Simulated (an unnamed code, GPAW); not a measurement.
# Cutoff, mesh and smearing for a 10-layer slab of Pb(110)

How do cutoff, mesh, smearing and the dipole layer change the work function of a 10-layer slab of Pb(110)?

Method: unnamed-code plane waves; slab in vacuum with a dipole correction, relaxation, in the first sound run; inputs show where later runs differ, in GPAW 26.7.0 and the unnamed code.

### 1. The starting structure

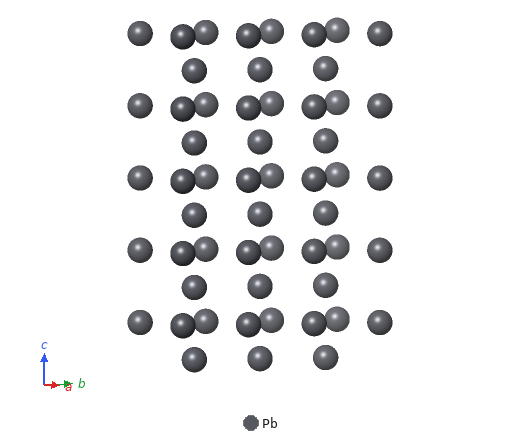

Start, viewed from the side, with the c axis up; lead dark grey. 1×3×1 cells are drawn. Some periodic images of atoms are drawn too.

The cell holds 10 atoms: 10 Pb. Its edges and angles: a = 4.950 Å, b = 3.500 Å, c = 31.751 Å, α = 90.0°, β = 90.0°, γ = 90.0°. Vacuum lies along c.

Structure file:

```cif
data_structure
_symmetry_space_group_name_H-M 'P 1'
_symmetry_Int_Tables_number 1
_cell_length_a 4.9500
_cell_length_b 3.5002
_cell_length_c 31.7508
_cell_angle_alpha 90.000
_cell_angle_beta 90.000
_cell_angle_gamma 90.000
_cell_volume 550.11
loop_
_atom_site_label
_atom_site_type_symbol
_atom_site_fract_x
_atom_site_fract_y
_atom_site_fract_z
_atom_site_occupancy
Pb1 Pb 0.50000 0.50000 0.25196 1
Pb2 Pb 0.00000 0.00000 0.30708 1
Pb3 Pb 0.50000 0.50000 0.36220 1
Pb4 Pb 0.00000 0.00000 0.41732 1
Pb5 Pb 0.50000 0.50000 0.47244 1
Pb6 Pb 0.00000 0.00000 0.52756 1
Pb7 Pb 0.50000 0.50000 0.58268 1
Pb8 Pb 0.00000 0.00000 0.63780 1
Pb9 Pb 0.50000 0.50000 0.69292 1
Pb10 Pb 0.00000 0.00000 0.74804 1
```

### 2. Relaxation

The atoms are relaxed first, since the surface dipole, and with it the work function, follows the positions of the outer layers. The lowest 5 atoms are held at bulk positions and keep their forces.

Contents of input.yaml:

```yaml
crystal:
  lattice:
    - [4.95, 0.0, 0.0]
    - [0.0, 3.5001785669, 0.0]
    - [0.0, 0.0, 31.7508035509]
  atoms:
    - { symbol: Pb, position: [0.5, 0.5, 0.2519621271] }
    - { symbol: Pb, position: [0.0, 0.0, 0.3070816544] }
    - { symbol: Pb, position: [0.5, 0.5, 0.3622011817] }
    - { symbol: Pb, position: [0.0, 0.0, 0.417320709] }
    - { symbol: Pb, position: [0.5, 0.5, 0.4724402363] }
    - { symbol: Pb, position: [0.0, 0.0, 0.5275597637] }
    - { symbol: Pb, position: [0.5, 0.5, 0.582679291] }
    - { symbol: Pb, position: [0.0, 0.0, 0.6377988183] }
    - { symbol: Pb, position: [0.5, 0.5, 0.6929183456] }
    - { symbol: Pb, position: [0.0, 0.0, 0.7480378729] }
kpoints:
  mp_grid: { grid: [7, 9, 1] }
hamiltonian:
  xc: pbe
scf:
  occupations: { method: fermi_dirac, width: 0.1 }
efield:
  axis: 3
  dipole_correction: true
  ramp_width: 0.05
relax:
  f_tol: 0.02
  max_steps: 60
  constraints: [{ sites: [0, 1, 2, 3, 4] }]
output:
  write_potential: true
  write_density: true
  volumetric_format: npy
```

On the command line:

```
dft run input.yaml --threads 4 --pin off --max-ram 8192MiB --backend cpu --events-out ev --progress --plain --runs-dir out
```

Numbers of over 12 decimals in the logs are rounded to 6 here.

The log of the run:

```text
Engine: dft, aarch64-unknown-linux-gnu
Pseudopotentials: kind: paw
Pseudopotential: Pb, paw, valence charge 14, recommended cutoff 420 eV (normal), Pb.paw
Functional definition: PBE
  parameter kappa = 0.804
  parameter beta = 0.066725
  exchange = pbe_x(kappa = kappa, mu = beta*pi^2/3)
  correlation = pbe_c(beta = beta)
Crystal: 10 atoms, lattice volume = 550.111 Å³
Basis set: ecut = 420 eV, 10741 PW (Γ), exchange–correlation on 72×48×432 points (8 copies of the dense FFT grid, shifted against one another)
Bands: 84, of which v1, the nominal top of the filled ones, is band 70 counted from 1 (69 counted from 0)
Symmetry: 4 space group operations
k-points: 20 of 63
Non-local potential: Pb, projectors of the file, l = 0: 2, l = 1: 2, l = 2: 2, l = 3: 2
PAW form: soft (Blöchl's): semilocal exchange-correlation on the pseudo side does not see the compensation charge
PAW one-centre angular grid: Pb, 590 points (default); XC on 64 Gauss nodes
Initial density: superposition of atomic densities (neutral atoms: chi_scale 0, normalization atom), corrected by the library's trained network
Initial wavefunctions: pseudopotential atomic-orbital guess
Functional: x = pbe(κ = 0.804, μ = 0.219515), c = pbe(β = 0.066725)
SCF iter   1: F=—  HF=-119063.354587 eV  |F-HF|=—  |Δ(HF+E_count)|=         —  Δρ=8.05e-4  dr2=6.47e-2  ethr=1.77e-3  p=0.000 e·Å  D=5.32e-14 V/Å  ΔV_dip=-0.00 eV  dr2_dipole=6.13e-7  V_vac-E_F(+/−)=3.58/3.58 eV  ⟨swp⟩=7.7  Hψ=6755  notcnv=0  defer=5
efield: sawtooth ramp at fractional position 0.9750 (placed from the atoms, in the widest stretch of the axis that holds none; the zero of the levels goes with the place), width 0.0500; the density the first Hamiltonian is built on has a dipole p = 0.000 e·Å; the dipole correction subtracts the counter field D = 5.32e-14 V/Å, which shifts the + side's vacuum level by -0.00 eV against the − side's; the planar-averaged density in the ramp window peaks in size at 2.4e-5 e/Å³
preconditioner: auto → LDOS  [metal: Δε(μ)=0.045 eV  Ē_g=15.727 eV  σ=0.100 eV  W_gap=0.11  n_scr=80 (ndim 8)  ℏωp=18.7 eV  f_vac=0.408  D(μ)=5.18/eV (n_scr^D=18)  β→1.0]
SCF iter   2: F=—  HF=-119063.356125 eV  |F-HF|=—  |Δ(HF+E_count)|=   1.54e-3  Δρ=3.56e-4  dr2=1.58e-3  ethr=4.62e-5  p=0.000 e·Å  D=2.34e-6 V/Å  ΔV_dip=-0.00 eV  dr2_dipole=7.40e-7  V_vac-E_F(+/−)=3.64/3.64 eV  ⟨swp⟩=3.1  Hψ=3311  notcnv=0  defer=16
SCF iter   3: F=—  HF=-119063.356308 eV  |F-HF|=—  |Δ(HF+E_count)|=   1.83e-4  Δρ=2.41e-4  dr2=7.07e-4  ethr=1.13e-6  p=-0.000 e·Å  D=-4.26e-7 V/Å  ΔV_dip=0.00 eV  dr2_dipole=2.78e-10  V_vac-E_F(+/−)=3.65/3.65 eV  ⟨swp⟩=2.0  Hψ=3144  notcnv=0  defer=16
SCF iter   4: F=—  HF=-119063.356190 eV  |F-HF|=—  |Δ(HF+E_count)|=   1.18e-4  Δρ=6.99e-5  dr2=7.81e-5  ethr=5.05e-7  p=-0.000 e·Å  D=-7.73e-7 V/Å  ΔV_dip=0.00 eV  dr2_dipole=1.14e-8  V_vac-E_F(+/−)=3.65/3.65 eV  ⟨swp⟩=2.8  Hψ=3096  notcnv=0  defer=16
iter 5 did not close the SCF: its close was put off for the readings that it lacked (scf_convergence_deferred on its scf_iter line)
SCF iter   5: F=-119063.356174 eV  HF=-119063.356182 eV  |F-HF|=7.34e-6  |Δ(HF+E_count)|=   8.38e-6  Δρ=2.28e-5  dr2=8.81e-6  ethr=5.58e-8  p=-0.000 e·Å  D=-1.67e-7 V/Å  ΔV_dip=0.00 eV  dr2_dipole=3.39e-10  V_vac-E_F(+/−)=3.66/3.66 eV  ⟨swp⟩=2.1  Hψ=3085  notcnv=0  defer=16
SCF iter   6: F=-119063.356181 eV  HF=-119063.356181 eV  |F-HF|=6.22e-8  |Δ(HF+E_count)|=   1.00e-6  Δρ=3.64e-6  dr2=1.52e-7  ethr=6.29e-9  p=-0.000 e·Å  D=-6.50e-8 V/Å  ΔV_dip=0.00 eV  dr2_dipole=3.36e-11  V_vac-E_F(+/−)=3.66/3.66 eV  ⟨swp⟩=10.0  Hψ=15245  notcnv=0
SCF 1 converged in 6 iterations: F = -119063.356181 eV  dr2 = 1.52e-7
  greatest PAW one-centre occupation: 0.979 electrons in one spin orbital (limit 2), on the Pb atom at site 9 (counted from 0), in its partial waves of l = 2
relax step   1: F+E_penalty+E_count = -119063.35618061 eV  Δ(F+E_penalty+E_count) = +0.000e0 eV  max|allowed force component| = 3.167e-1 eV/Å  Δτ_max = 0.0000 Å  (6 SCF iters, dr2 threshold 1.00e-5 eV, accepted)
Initial density: handed on by an earlier stage of this run
Initial wavefunctions: those handed on with the density
iter 1 solved again at ethr=5.87e-5 eV; its pass at ethr=3.10e-3 eV (dr2=8.22e-2 eV) is discarded
SCF iter   1: F=—  HF=-119063.419778 eV  |F-HF|=—  |Δ(HF+E_count)|=         —  Δρ=1.22e-3  dr2=8.32e-2  ethr=5.87e-5  p=-0.000 e·Å  D=-8.92e-8 V/Å  ΔV_dip=0.00 eV  dr2_dipole=3.53e-2  V_vac-E_F(+/−)=3.67/3.67 eV  ⟨swp⟩=1.1  Hψ=6469  notcnv=0  defer=7
efield: sawtooth ramp at fractional position 0.9750 (handed on by an earlier solve), width 0.0500; the density the first Hamiltonian is built on has a dipole p = -0.000 e·Å; the dipole correction subtracts the counter field D = -8.92e-8 V/Å, which shifts the + side's vacuum level by +0.00 eV against the − side's; the planar-averaged density in the ramp window peaks in size at 1.0e-6 e/Å³
preconditioner: auto → LDOS  [metal: Δε(μ)=0.067 eV  Ē_g=15.718 eV  σ=0.100 eV  W_gap=0.17  n_scr=80 (ndim 8)  ℏωp=18.7 eV  f_vac=0.406  D(μ)=5.29/eV (n_scr^D=18)  β→1.0]
SCF iter   2: F=—  HF=-119063.416127 eV  |F-HF|=—  |Δ(HF+E_count)|=   3.65e-3  Δρ=4.77e-4  dr2=4.54e-3  ethr=5.87e-5  p=-0.003 e·Å  D=-1.07e-3 V/Å  ΔV_dip=0.03 eV  dr2_dipole=1.50e-3  V_vac-E_F(+/−)=3.70/3.67 eV  ⟨swp⟩=1.3  Hψ=1673  notcnv=0  defer=7
SCF iter   3: F=—  HF=-119063.416373 eV  |F-HF|=—  |Δ(HF+E_count)|=   2.46e-4  Δρ=3.59e-4  dr2=1.45e-3  ethr=3.25e-6  p=-0.002 e·Å  D=-6.55e-4 V/Å  ΔV_dip=0.02 eV  dr2_dipole=1.91e-4  V_vac-E_F(+/−)=3.69/3.67 eV  ⟨swp⟩=2.0  Hψ=3154  notcnv=0  defer=10
SCF iter   4: F=—  HF=-119063.416066 eV  |F-HF|=—  |Δ(HF+E_count)|=   3.07e-4  Δρ=7.92e-5  dr2=6.11e-5  ethr=1.03e-6  p=-0.002 e·Å  D=-5.69e-4 V/Å  ΔV_dip=0.02 eV  dr2_dipole=9.16e-6  V_vac-E_F(+/−)=3.68/3.67 eV  ⟨swp⟩=2.2  Hψ=2795  notcnv=0  defer=10
SCF iter   5: F=-119063.416055 eV  HF=-119063.416057 eV  |F-HF|=2.43e-6  |Δ(HF+E_count)|=   8.99e-6  Δρ=2.09e-5  dr2=3.46e-6  ethr=4.48e-9  p=-0.001 e·Å  D=-4.88e-4 V/Å  ΔV_dip=0.02 eV  dr2_dipole=2.04e-8  V_vac-E_F(+/−)=3.68/3.67 eV  ⟨swp⟩=12.2  Hψ=17058  notcnv=0
SCF 2 converged in 5 iterations: F = -119063.416055 eV  dr2 = 3.46e-6
  greatest PAW one-centre occupation: 0.979 electrons in one spin orbital (limit 2), on the Pb atom at site 0 (counted from 0), in its partial waves of l = 2
relax step   2: F+E_penalty+E_count = -119063.41605467 eV  Δ(F+E_penalty+E_count) = -5.987e-2 eV  max|allowed force component| = 1.213e-1 eV/Å  Δτ_max = 0.1946 Å  (5 SCF iters, dr2 threshold 6.27e-6 eV, accepted)
[...]
preconditioner: auto → LDOS  [metal: Δε(μ)=0.077 eV  Ē_g=15.713 eV  σ=0.100 eV  W_gap=0.19  n_scr=80 (ndim 8)  ℏωp=18.7 eV  f_vac=0.404  D(μ)=5.38/eV (n_scr^D=22)  β→1.0]
SCF iter   2: F=—  HF=-119063.427209 eV  |F-HF|=—  |Δ(HF+E_count)|=   1.28e-3  Δρ=3.58e-4  dr2=3.36e-3  ethr=2.55e-5  p=-0.004 e·Å  D=-1.28e-3 V/Å  ΔV_dip=0.04 eV  dr2_dipole=1.16e-3  V_vac-E_F(+/−)=3.71/3.67 eV  ⟨swp⟩=1.4  Hψ=1947  notcnv=0  defer=15
SCF iter   3: F=—  HF=-119063.427209 eV  |F-HF|=—  |Δ(HF+E_count)|=   1.87e-7  Δρ=2.87e-4  dr2=8.91e-4  ethr=2.40e-6  p=-0.003 e·Å  D=-8.46e-4 V/Å  ΔV_dip=0.03 eV  dr2_dipole=4.56e-5  V_vac-E_F(+/−)=3.70/3.67 eV  ⟨swp⟩=2.0  Hψ=3111  notcnv=0  defer=15
SCF iter   4: F=—  HF=-119063.427203 eV  |F-HF|=—  |Δ(HF+E_count)|=   5.90e-6  Δρ=2.41e-5  dr2=7.56e-6  ethr=6.36e-7  p=-0.003 e·Å  D=-8.70e-4 V/Å  ΔV_dip=0.03 eV  dr2_dipole=7.54e-7  V_vac-E_F(+/−)=3.70/3.67 eV  ⟨swp⟩=2.1  Hψ=3031  notcnv=0  defer=15
SCF iter   5: F=-119063.427205 eV  HF=-119063.427205 eV  |F-HF|=3.38e-7  |Δ(HF+E_count)|=   2.00e-6  Δρ=8.53e-6  dr2=7.77e-7  ethr=6.56e-10  p=-0.002 e·Å  D=-7.96e-4 V/Å  ΔV_dip=0.03 eV  dr2_dipole=1.71e-7  V_vac-E_F(+/−)=3.70/3.67 eV  ⟨swp⟩=11.9  Hψ=14789  notcnv=0
SCF 3 converged in 5 iterations: F = -119063.427205 eV  dr2 = 7.77e-7
  Residual-converged pass: ⟨swp⟩=1.1  Hψ=1763  notcnv=0  max |occ|·‖R‖ = 7.0e-9 eV (tolerance 1.0e-8 eV)  dr2=7.77e-7  dr2_onsite=2.78e-8  max |Δocc| = 6.4e-11
relax step   3: F+E_penalty+E_count = -119063.42720461 eV  Δ(F+E_penalty+E_count) = -1.115e-2 eV  max|allowed force component| = 1.760e-2 eV/Å  Δτ_max = 0.1361 Å  (5 SCF iters, dr2 threshold 9.19e-7 eV, accepted)
[...]
relax step   4: F+E_penalty+E_count = -119063.42720516 eV  Δ(F+E_penalty+E_count) = -5.505e-7 eV  max|allowed force component| = 1.766e-2 eV/Å  Δτ_max = 0.0000 Å  (3 SCF iters, accepted)
SCF iter   1: F=—  HF=-119063.427481 eV  |F-HF|=—  |Δ(HF+E_count)|=         —  Δρ=2.78e-4  dr2=1.37e-3  ethr=2.08e-5  p=-0.002 e·Å  D=-7.68e-4 V/Å  ΔV_dip=0.02 eV  dr2_dipole=4.65e-6  V_vac-E_F(+/−)=3.70/3.67 eV  ⟨swp⟩=4.2  Hψ=3901  notcnv=0  defer=17
efield: sawtooth ramp at fractional position 0.9750 (handed on by an earlier solve), width 0.0500; the density the first Hamiltonian is built on has a dipole p = -0.002 e·Å; the dipole correction subtracts the counter field D = -7.68e-4 V/Å, which shifts the + side's vacuum level by +0.02 eV against the − side's; the planar-averaged density in the ramp window peaks in size at 7.8e-7 e/Å³
preconditioner: auto → LDOS  [metal: Δε(μ)=0.069 eV  Ē_g=15.710 eV  σ=0.100 eV  W_gap=0.17  n_scr=80 (ndim 8)  ℏωp=18.7 eV  f_vac=0.404  D(μ)=5.39/eV (n_scr^D=22)  β→1.0]
SCF iter   2: F=—  HF=-119063.427447 eV  |F-HF|=—  |Δ(HF+E_count)|=   3.35e-5  Δρ=1.05e-4  dr2=6.65e-4  ethr=9.75e-7  p=-0.002 e·Å  D=-7.72e-4 V/Å  ΔV_dip=0.02 eV  dr2_dipole=4.51e-4  V_vac-E_F(+/−)=3.70/3.67 eV  ⟨swp⟩=2.4  Hψ=2904  notcnv=0  defer=17
SCF iter   3: F=—  HF=-119063.427428 eV  |F-HF|=—  |Δ(HF+E_count)|=   1.91e-5  Δρ=3.61e-5  dr2=3.02e-5  ethr=4.75e-7  p=-0.002 e·Å  D=-7.33e-4 V/Å  ΔV_dip=0.02 eV  dr2_dipole=2.05e-5  V_vac-E_F(+/−)=3.70/3.67 eV  ⟨swp⟩=2.0  Hψ=2449  notcnv=0  defer=17
SCF iter   4: F=—  HF=-119063.427638 eV  |F-HF|=—  |Δ(HF+E_count)|=   2.09e-4  Δρ=2.76e-5  dr2=7.94e-6  ethr=2.16e-8  p=-0.002 e·Å  D=-7.09e-4 V/Å  ΔV_dip=0.02 eV  dr2_dipole=2.47e-7  V_vac-E_F(+/−)=3.69/3.67 eV  ⟨swp⟩=2.0  Hψ=3062  notcnv=0  defer=17
SCF iter   5: F=-119063.427636 eV  HF=-119063.427636 eV  |F-HF|=9.31e-9  |Δ(HF+E_count)|=   1.59e-6  Δρ=2.32e-6  dr2=5.60e-8  ethr=7.14e-11  p=-0.002 e·Å  D=-6.94e-4 V/Å  ΔV_dip=0.02 eV  dr2_dipole=2.35e-9  V_vac-E_F(+/−)=3.69/3.67 eV  ⟨swp⟩=10.1  Hψ=14815  notcnv=0
SCF 5 converged in 5 iterations: F = -119063.427636 eV  dr2 = 5.60e-8
relax step   5: F+E_penalty+E_count = -119063.42763619 eV  Δ(F+E_penalty+E_count) = -4.310e-4 eV  max|allowed force component| = 4.984e-3 eV/Å  Δτ_max = 0.0356 Å  (5 SCF iters, accepted)
NSCF: frozen V_eff on 20 k-points
the band table was solved once a step of the walk had ended and its energy, with any forces and stress, was formed, with the checks that follow a solve (8034 applications of the Hamiltonian). They found nothing against the state; the energy, forces and stress were not computed again (output.eigenvalues in the input reference)
WARN: The output density's exchange-correlation potential varies sharply where the density is thin. Do not read a vacuum level from v_tot or v_xc, or from such a field of the output density. On a cell that repeats whose density bears no net charge and no dipole along the vacuum's axis use v_es (v_loc + v_h of the components); under efield.dipole_correction with no amplitude use v_es + v_field, which holds any externa [...]
SCF converged after 5 iterations
Free energy (F): -119063.427636 eV
Harris-Foulkes:  -119063.427636 eV  (|F-HF|=9.31e-9)
Internal energy: -119063.246058 eV  (E = F + TS)
E sigma→0 (E₀):  -119063.336847 eV
Entropy (-TS):   -0.181578 eV (-18.158 meV/atom)
Fermi energy:    4.396906 eV
Dipole field:    D = -0.000655 V/Å  (p = -0.001991 e·Å, saw-weighted, corrected)
Work function:   Φ+ = 3.6931 eV   Φ− = 3.6723 eV
Levels:          The Fermi level and band energies are counted from a zero that moves with the ramp; work functions are not
--- Per-component energies (eV) ---
  E_band       = -1282.497884
  E_kinetic    = 2885.299326
  E_local      = -114508.758010  (includes V_loc(G=0)·N_el)
  E_nonlocal   = 3495.324950
  E_hartree    = 55757.074168
  E_xc         = -2205.103512
  E_vxc        = -1321.231045  (∫ρ·V_xc dr)
  E_paw        = -104055.509726  (= ΣΔE_a)
  E_vpaw       = -3347.297377  (= ΣTr[D̂ρ^β])
  E_aug_tail   = 0.000486  (compensation charges beyond the density's cutoff)
  E_efield     = 0.000001  (sawtooth field / dipole correction)
  E_vefield    = 0.010590  (∫n·V_field dr)
  E_ewald      = 39568.426259
  E_smearing   = -0.181578  (= −TS)
  E_closure    = 0.000000  (closes the sum)
  Σ components = -119063.427636   (vs F -119063.427636, Δ=0.00e0)
--- Forces (eV/Å), atoms counted from 1 ---
  atom   1  Pb     0.00000000     0.00000000     0.26223887
  atom   2  Pb     0.00000000     0.00000000    -0.30505248
  atom   3  Pb     0.00000000     0.00000000    -0.10151705
  atom   4  Pb     0.00000000     0.00000000    -0.05106171
  atom   5  Pb     0.00000000     0.00000000     0.19169071
  atom   6  Pb     0.00000000     0.00000000     0.00158506
  atom   7  Pb     0.00000000     0.00000000     0.00112964
  atom   8  Pb     0.00000000     0.00000000     0.00498439
  atom   9  Pb     0.00000000     0.00000000    -0.00133418
  atom  10  Pb     0.00000000     0.00000000    -0.00267291
  max |Σ_I F_I| component: 9.66e-6 eV/Å
--- Band table (eV; the first three rows and the last of 20) ---
  k-point 0: bands = [... 66 lower, 3.4971, 3.5708, 4.2669, 4.6807, 4.8202, 5.5566, 5.5942, 6.1839, ... 10 higher]
  k-point 1: bands = [... 66 lower, 3.5515, 3.6486, 4.4184, 4.7463, 4.9093, 5.4597, 5.6824, 5.7081, ... 10 higher]
  k-point 2: bands = [... 66 lower, 3.4910, 3.6765, 3.8371, 4.2083, 4.7338, 4.7878, 4.8533, 5.3703, ... 10 higher]
  k-point 19: bands = [... 66 lower, 2.1402, 2.2615, 2.6970, 2.8252, 3.3655, 3.5882, 4.1686, 4.2118, ... 10 higher]
--- Relaxed structure (5 steps of the walk, 5 accepted, 0 SCFs on fresh bases) ---
  F+E_penalty+E_count = -119063.42763619 eV   max|allowed force component| = 4.984e-3 eV/Å
  atoms:
    - { symbol: Pb, position: [0.5, 0.5, 0.251962] }
    - { symbol: Pb, position: [0.0, 0.0, 0.307082] }
    - { symbol: Pb, position: [0.5, 0.5, 0.362201] }
    - { symbol: Pb, position: [0.0, 0.0, 0.417321] }
    - { symbol: Pb, position: [0.5, 0.5, 0.472440] }
    - { symbol: Pb, position: [0.0, 0.0, 0.531378] }
    - { symbol: Pb, position: [0.5, 0.5, 0.591085] }
    - { symbol: Pb, position: [0.0, 0.0, 0.645970] }
    - { symbol: Pb, position: [0.5, 0.5, 0.704276] }
    - { symbol: Pb, position: [0.0, 0.0, 0.752660] }
```

Run time: 3.4 min. Hardware: 4 threads of Arm Neoverse N1, shared host; peak memory 1.5 GiB.

Relaxation path:

```tsv
step	energy less that of the first step (eV)	largest force component (eV/Å)
1	0.0000	0.3167
2	-0.0599	0.1213
3	-0.0710	0.0176
4	-0.0710	0.0177
5	-0.0715	0.0050
```

The run keeps the 4 symmetry operations that it works with, so distortions that break them were not tested.

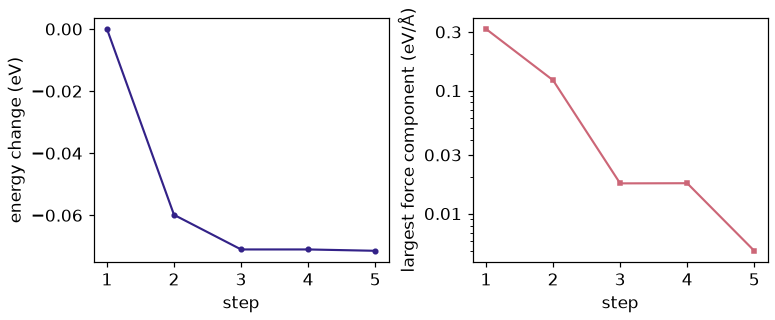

Energy and largest force along the relaxation.

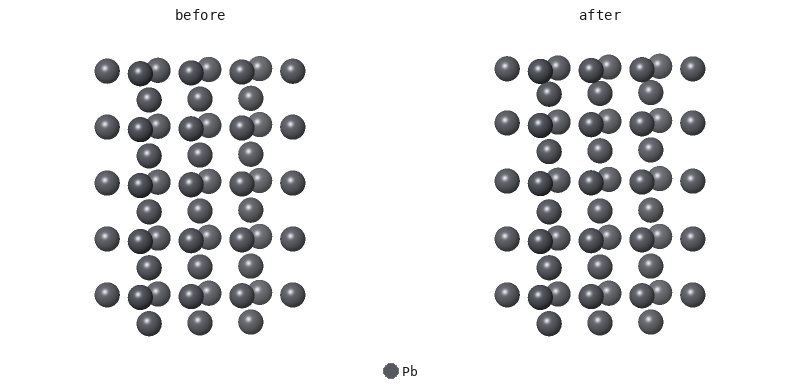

The structure before and after the relaxation, drawn at the same scale.

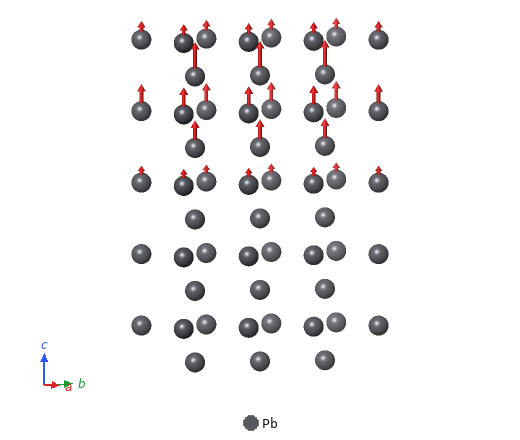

Displacements in the relaxation, exaggerated; the longest in the cell stands for 0.36 Å. 1×3×1 cells are drawn. Some periodic images of atoms are drawn too.

The atoms that moved most (Å):

```tsv
atom	dx	dy	dz	length
Pb9	0.000	0.000	0.361	0.361
Pb7	0.000	0.000	0.267	0.267
Pb8	0.000	0.000	0.259	0.259
Pb10	0.000	0.000	0.147	0.147
Pb6	0.000	0.000	0.121	0.121
```

Numbers from this step:

- free energy: -119063.4276 eV
- smearing term TS: 0.1816 eV
- symmetry operations: 4
- upper work function: 3.693 eV
- lower work function: 3.672 eV
- dipole along the normal: -0.001991 e·Å
- dipole field: -6.55e-4 V/Å
- vacuum level above: 8.090 eV
- vacuum level below: 8.069 eV

The electrostatic potential energy of an electron (with the applied field's), less the Fermi level, planar mean oscillates, so the rows of the table below give means over windows of 1.76 Å about each position, cut where the curve ends. Its maxima inside the range that stand out by 2 % of the span (Å: eV): 8.8: -3.99, 10.6: -4.02, 12.3: -4.03, 14.1: -4.04, 15.9: -2.78, 17.8: -2.49, 19.7: -4.13, 21.5: -2.89. Its minima: 8.1: -6.14, 9.7: -6.29, 11.5: -6.41, 13.2: -6.44, 14.8: -6.32, 16.9: -6.20, 18.8: -6.33, 20.4: -6.33, 22.6: -6.68.

Table of electrostatic potential energy of an electron (with the applied field's), less the Fermi level, planar mean by z; means over each step:

```tsv
z (Å)	electrostatic potential energy of an electron (with the applied field's), less the Fermi level, planar mean (eV)
0.88	3.67
2.64	3.67
4.40	3.66
6.16	3.00
7.92	-4.55
9.68	-5.44
11.44	-5.53
13.20	-5.55
14.96	-5.34
16.72	-5.02
18.48	-5.03
20.24	-5.46
22.00	-5.27
23.76	-5.78
25.52	2.50
27.28	3.68
29.04	3.69
30.80	3.69
```

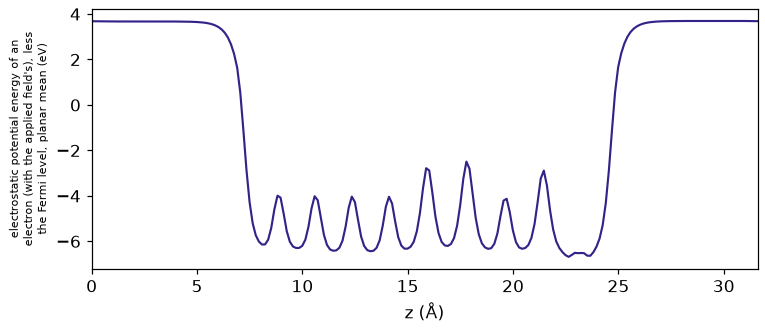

Electrostatic potential energy of an electron (with the applied field's), less the Fermi level, planar mean, plotted against z.

(Part 1 of 3 ends here.)

[Logs are printed without paths, hosts, clocks, repeated set-up lines and the standing remarks that a program may print on its own settings, such as how far it seeks lower states.]

[Hosts, paths, dates, database ids (printed as entryN), source tags and the programs' standing remarks are cut or masked in the printed files.]
